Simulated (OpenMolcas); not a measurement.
C$_{4}$H$_{8}$Cl$_{2}$: single-point calculation (part 1 of 2)

C$_{4}$H$_{8}$Cl$_{2}$ (1,4-dichlorobutane), SMILES ClCCCCCl, computed with MP2/ANO-XS-VDZP, RHF (OpenMolcas 26.06).

The geometry comes from this level: GFN2-xTB.

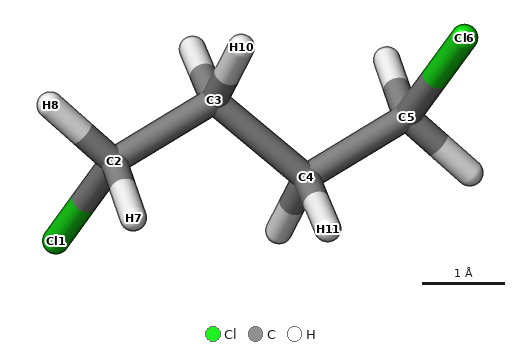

*The structure as given in the input (stick view, seen at a tilt; atoms are numbered from 1 in the order of the input).*

Bond lengths as drawn: C–C 1.52 to 1.53 Å, C–Cl 1.79 Å and C–H 1.09 Å.

## The input
```
&GATEWAY
  Coord
  14
  angstrom
  Cl      -0.435080      -2.527890      -1.301410
  C        0.862380      -1.691800      -0.399170
  C        0.299960      -0.553310       0.432500
  C       -0.300070       0.553290      -0.432740
  C       -0.862640       1.691320       0.399380
  Cl       0.436170       2.531080       1.297770
  H        1.574000      -1.329760      -1.140990
  H        1.335000      -2.445300       0.230060
  H       -0.462450      -0.940970       1.111040
  H        1.112770      -0.141230       1.034620
  H        0.462250       0.941350      -1.111210
  H       -1.112790       0.141160      -1.034870
  H       -1.571070       1.328530       1.143860
  H       -1.338430       2.443530      -0.228830
  Basis=ANO-XS-VDZP
  Group=NoSym

&SEWARD

&SCF
  PrOrbitals=0

&MBPT2
  Frozen=14
```

Hardware: 1 thread of Arm Neoverse V1, 24 GiB of memory available, shared host.

Launched with:
```bash
export MOLCAS_MEM=1860
pymolcas job.input > job.log
```

## What the program printed
```
--- Start Module: gateway ---

                                              &GATEWAY

                       available to each process: 1.9 GB of memory, 1 thread

++    Symmetry information:
      ---------------------

                    Character Table for C1

                             E
                    a        1  x, y, xy, Rz, z, xz, Ry, yz, Rx, I
--

++    Basis set information:
      ----------------------

      Basis set label: CL.ANO-XS...4S3P1D.

      Electronic valence basis set:
      ------------------
      Associated Effective Charge  17.000000 au
      Associated Actual Charge     17.000000 au
      Nuclear Model: Finite nucleus - Gaussian distribution
        Gaussian exponent, Xi/bohr**(-2):  3.84638E+08

      Shell  nPrim  nBasis  Cartesian Spherical Contaminant
         s      11       4        X
         p       7       3        X
         d       1       1                 X

      Basis set label: C.ANO-XS...3S2P1D.

      Electronic valence basis set:
      ------------------
      Associated Effective Charge   6.000000 au
      Associated Actual Charge      6.000000 au
      Nuclear Model: Finite nucleus - Gaussian distribution
        Gaussian exponent, Xi/bohr**(-2):  6.80775E+08

      Shell  nPrim  nBasis  Cartesian Spherical Contaminant
         s       8       3        X
         p       4       2        X
         d       1       1                 X

      Basis set label: CL.ANO-XS...4S3P1D.

      Electronic valence basis set:
      ------------------
      Associated Effective Charge  17.000000 au
      Associated Actual Charge     17.000000 au
      Nuclear Model: Finite nucleus - Gaussian distribution
        Gaussian exponent, Xi/bohr**(-2):  3.84638E+08

      Shell  nPrim  nBasis  Cartesian Spherical Contaminant
         s      11       4        X
         p       7       3        X
         d       1       1                 X

      Basis set label: H.ANO-XS...2S1P.

      Electronic valence basis set:
      ------------------
      Associated Effective Charge   1.000000 au
      Associated Actual Charge      1.000000 au
      Nuclear Model: Finite nucleus - Gaussian distribution
        Gaussian exponent, Xi/bohr**(-2):  2.12482E+09

      Shell  nPrim  nBasis  Cartesian Spherical Contaminant
         s       4       2        X
         p       1       1        X
--

++    Molecular structure info:
      -------------------------

                    ************************************************
                    **** Cartesian Coordinates / bohr, angstrom ****
                    ************************************************

     Center  Label                x              y              z                     x              y              z
        1      CL1             -0.822182      -4.777020      -2.459308             -0.435080      -2.527890      -1.301410
        2      C2               1.629662      -3.197039      -0.754322              0.862380      -1.691800      -0.399170
        3      C3               0.566842      -1.045604       0.817307              0.299960      -0.553310       0.432500
        4      C4              -0.567050       1.045567      -0.817760             -0.300070       0.553290      -0.432740
        5      C5              -1.630153       3.196132       0.754719             -0.862640       1.691320       0.399380
        6      CL6              0.824242       4.783048       2.452430              0.436170       2.531080       1.297770
        7      H7               2.974429      -2.512882      -2.156159              1.574000      -1.329760      -1.140990
        8      H8               2.522784      -4.620947       0.434750              1.335000      -2.445300       0.230060
        9      H9              -0.873904      -1.778176       2.099561             -0.462450      -0.940970       1.111040
       10      H10              2.102831      -0.266886       1.955148              1.112770      -0.141230       1.034620
       11      H11              0.873526       1.778894      -2.099883              0.462250       0.941350      -1.111210
       12      H12             -2.102868       0.266754      -1.955621             -1.112790       0.141160      -1.034870
       13      H13             -2.968892       2.510558       2.161582             -1.571070       1.328530       1.143860
       14      H14             -2.529266       4.617602      -0.432426             -1.338430       2.443530      -0.228830

                    ***************************************
                    *    InterNuclear Distances / bohr    *
                    ***************************************

               1 CL1           2 C2            3 C3            4 C4            5 C5            6 CL6
    1 CL1      0.000000
    2 C2       3.378588        0.000000
    3 C3       5.156458        2.868496        0.000000
    4 C4       6.054939        4.777998        2.886546        0.000000
    5 C5       8.634462        7.333228        4.777346        2.868416        0.000000
    6 CL6     10.873398        8.637925        6.059131        5.157383        3.380027        0.000000
    7 H7       4.430855        2.059518        4.097667        5.195762        7.891022        8.893424
    8 H8       4.425916        2.058902        4.093304        6.574590        8.857539        9.766842
    9 H9       5.457017        4.052859        2.063150        4.071663        5.208094        6.786595
   10 H10      6.955892        4.018820        2.064061        4.066917        5.231509        5.232964
   11 H11      6.781196        5.209816        4.072080        2.063217        4.052866        5.454440
   12 H12      5.228146        5.231898        4.066788        2.063980        4.018788        6.956709
   13 H13      8.892119        7.888337        5.191800        4.097746        2.059489        4.431328
   14 H14      9.761215        8.858268        6.574164        4.093680        2.058712        4.426712

               7 H7            8 H8            9 H9           10 H10          11 H11          12 H12
    7 H7       0.000000
    8 H8       3.370568        0.000000
    9 H9       5.784515        4.731853        0.000000
   10 H10      4.765189        4.630963        3.341526        0.000000
   11 H11      4.778734        7.078304        5.774217        4.705282        0.000000
   12 H12      5.791851        7.141440        4.704954        5.767737        3.341602        0.000000
   13 H13      8.899489        9.165087        4.773474        5.786120        5.784426        4.768230
   14 H14      9.170917       10.565321        7.075109        7.142483        4.734730        4.629452

              13 H13          14 H14
   13 H13      0.000000
   14 H14      3.370725        0.000000

                    *******************************************
                    *    InterNuclear Distances / angstrom    *
                    *******************************************

               1 CL1           2 C2            3 C3            4 C4            5 C5            6 CL6
    1 CL1      0.000000
    2 C2       1.787872        0.000000
    3 C3       2.728680        1.517943        0.000000
    4 C4       3.204136        2.528408        1.527495        0.000000
    5 C5       4.569160        3.880577        2.528062        1.517900        0.000000
    6 CL6      5.753954        4.570993        3.206354        2.729170        1.788633        0.000000
    7 H7       2.344707        1.089850        2.168392        2.749479        4.175749        4.706197
    8 H8       2.342094        1.089524        2.166083        3.479123        4.687208        5.168390
    9 H9       2.887729        2.144681        1.091772        2.154631        2.756005        3.591311
   10 H10      3.680900        2.126668        1.092254        2.152120        2.768396        2.769165
   11 H11      3.588454        2.756916        2.154852        1.091808        2.144684        2.886366
   12 H12      2.766616        2.768601        2.152052        1.092211        2.126651        3.681332
   13 H13      4.705507        4.174328        2.747382        2.168434        1.089835        2.344958
   14 H14      5.165412        4.687594        3.478898        2.166282        1.089424        2.342515

               7 H7            8 H8            9 H9           10 H10          11 H11          12 H12
    7 H7       0.000000
    8 H8       1.783628        0.000000
    9 H9       3.061033        2.503989        0.000000
   10 H10      2.521630        2.450600        1.768260        0.000000
   11 H11      2.528797        3.745677        3.055584        2.489928        0.000000
   12 H12      3.064916        3.779087        2.489754        3.052155        1.768299        0.000000
   13 H13      4.709407        4.849955        2.526014        3.061883        3.060987        2.523238
   14 H14      4.853040        5.590927        3.743986        3.779639        2.505511        2.449800

              13 H13          14 H14
   13 H13      0.000000
   14 H14      1.783711        0.000000

                    **************************************
                    *    Valence Bond Angles / degree    *
                    **************************************
                          Atom centers                 Phi
                      3 C3       2 C2       7 H7       111.45
                      3 C3       2 C2       8 H8       111.28
                      7 H7       2 C2       8 H8       109.85
                      2 C2       3 C3       4 C4       112.24
                      2 C2       3 C3       9 H9       109.45
                      2 C2       3 C3      10 H10      108.02
                      4 C4       3 C3       9 H9       109.57
                      4 C4       3 C3      10 H10      109.35
                      9 H9       3 C3      10 H10      108.12
                      3 C3       4 C4       5 C5       112.22
                      3 C3       4 C4      11 H11      109.59
                      3 C3       4 C4      12 H12      109.34
                      5 C5       4 C4      11 H11      109.45
                      5 C5       4 C4      12 H12      108.02
                     11 H11      4 C4      12 H12      108.12
                      4 C4       5 C5      13 H13      111.46
                      4 C4       5 C5      14 H14      111.31
                     13 H13      5 C5      14 H14      109.87

           ***************************************************************
           *              Valence Dihedral Angles / degree               *
           ***************************************************************
                    Atom centers                       Phi1     Phi2     Theta
           7 H7       2 C2       3 C3       9 H9        111.45   109.45   175.74
           7 H7       2 C2       3 C3      10 H10       111.45   108.02   -66.77
           8 H8       2 C2       3 C3       9 H9        111.28   109.45   -61.26
           8 H8       2 C2       3 C3      10 H10       111.28   108.02    56.23
           4 C4       3 C3       2 C2       7 H7        112.24   111.45    53.85
           4 C4       3 C3       2 C2       8 H8        112.24   111.28   176.85
           2 C2       3 C3       4 C4       5 C5        112.24   112.22   179.99
           2 C2       3 C3       4 C4      11 H11       112.24   109.59   -58.20
           2 C2       3 C3       4 C4      12 H12       112.24   109.34    60.15
           9 H9       3 C3       4 C4      11 H11       109.57   109.59   179.98
           9 H9       3 C3       4 C4      12 H12       109.57   109.34   -61.67
          10 H10      3 C3       4 C4      11 H11       109.35   109.59    61.65
          10 H10      3 C3       4 C4      12 H12       109.35   109.34   180.00
           5 C5       4 C4       3 C3       9 H9        112.22   109.57    58.17
           5 C5       4 C4       3 C3      10 H10       112.22   109.35   -60.16
           3 C3       4 C4       5 C5      13 H13       112.22   111.46   -53.61
           3 C3       4 C4       5 C5      14 H14       112.22   111.31  -176.66
          11 H11      4 C4       5 C5      13 H13       109.45   111.46  -175.50
          11 H11      4 C4       5 C5      14 H14       109.45   111.31    61.45
          12 H12      4 C4       5 C5      13 H13       108.02   111.46    67.00
          12 H12      4 C4       5 C5      14 H14       108.02   111.31   -56.05
--

            Nuclear Potential Energy            344.58323898 au

--- Stop Module: gateway /rc=_RC_ALL_IS_WELL_ ---

--- Start Module: seward ---

                                              &SEWARD

                       available to each process: 1.9 GB of memory, 1 thread

               SEWARD will generate:
                  Multipole Moment integrals up to order  2
                  Kinetic Energy integrals
                  Nuclear Attraction integrals (finite nuclei - Gaussian type)
                  One-Electron Hamiltonian integrals
                  Velocity integrals
                  Orbital angular momentum around (  0.0005   0.0015  -0.0019 )
                  Velocity quadrupole around (  0.0005   0.0015  -0.0019 )
                  Two-Electron Repulsion integrals

                   Integrals are discarded if absolute value <: 1.00E-14
                   Integral cutoff threshold is set to       <: 1.00E-16

            Nuclear Potential Energy            344.58323898 au

      Basis set specifications :
      Symmetry species         a
      Basis functions          132

--- Stop Module: seward /rc=_RC_ALL_IS_WELL_ ---
--- Module seward spent 8 seconds ---

--- Start Module: scf ---

                                                &SCF

                       available to each process: 1.9 GB of memory, 1 thread

++    Input section:
      --------------

      Header of the integral files:

      Cartesian coordinates in angstrom:
      -----------------------------------------------------
      No.  Label        X            Y            Z
      -----------------------------------------------------
       1   CL1       -0.43508000  -2.52789000  -1.30141000
       2   C2         0.86238000  -1.69180000  -0.39917000
       3   C3         0.29996000  -0.55331000   0.43250000
       4   C4        -0.30007000   0.55329000  -0.43274000
       5   C5        -0.86264000   1.69132000   0.39938000
       6   CL6        0.43617000   2.53108000   1.29777000
       7   H7         1.57400000  -1.32976000  -1.14099000
       8   H8         1.33500000  -2.44530000   0.23006000
       9   H9        -0.46245000  -0.94097000   1.11104000
      10   H10        1.11277000  -0.14123000   1.03462000
      11   H11        0.46225000   0.94135000  -1.11121000
      12   H12       -1.11279000   0.14116000  -1.03487000
      13   H13       -1.57107000   1.32853000   1.14386000
      14   H14       -1.33843000   2.44353000  -0.22883000
      -----------------------------------------------------
      Nuclear repulsion energy =  344.58323898
--
```

Timing: the OpenMolcas run behind this (14 atoms in its input) took 24 s (wall time) on one thread of Arm Neoverse V1. The machine was shared with other jobs, which can slow a run.
